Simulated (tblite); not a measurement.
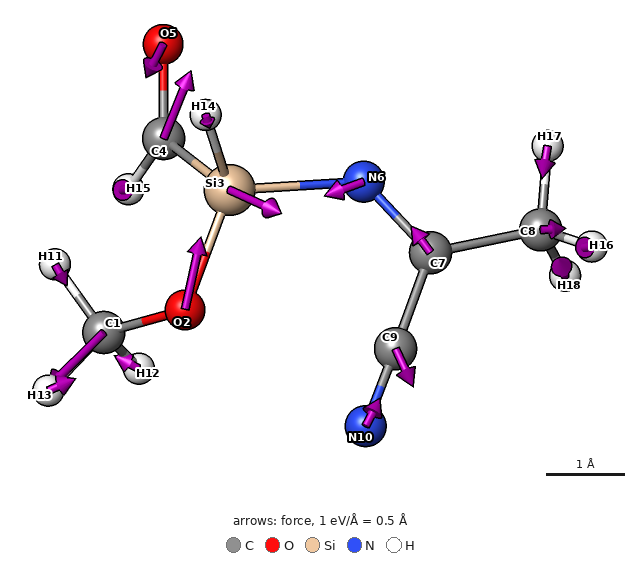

Starting geometry of C₅H₈N₂O₂Si with the computed forces as purple arrows. Style: ball-and-stick. Shown at a tilt.

Level of theory: tblite, GFN2-xTB geometry optimisation, gas phase. 

Is this structure relaxed? If not, where do the atoms go?

It isn't relaxed: the largest force vector, on C1, is 2.26 eV/Å. The final displacements have little in common with the starting forces (cosine between the two patterns 0.18). H15 moves most after the best rigid fit: 2.18 Å. By element the largest moves are H 2.18 Å, O 1.56 Å, N 1.02 Å, C 0.60 Å, Si 0.13 Å. Among the contacts that change: O2–Si3 1.693 → 1.613 Å, Si3–N6 1.766 → 1.708 Å, Si3–C4 1.878 → 1.925 Å, C8–H18 1.126 → 1.090 Å. Bond angles that change, for instance: C1–O2–Si3 108.6° → 132.3°, Si3–N6–C7 126.1° → 136.0°, C8–C7–C9 124.0° → 114.7°. Among other motions, groups turn about Si3–C4 by about 130°, C1–O2 by about 80°, O2–Si3 by about 45°. After 215 geometry steps the energy has fallen by 1.000 eV.

The GFN2-xTB geometry optimisation behind this (18 atoms in its input) needed 6 s (wall time) on one thread of Intel Xeon at 2.5 GHz, with a peak memory of 0.18 GiB. The host was shared, so the time is rough.
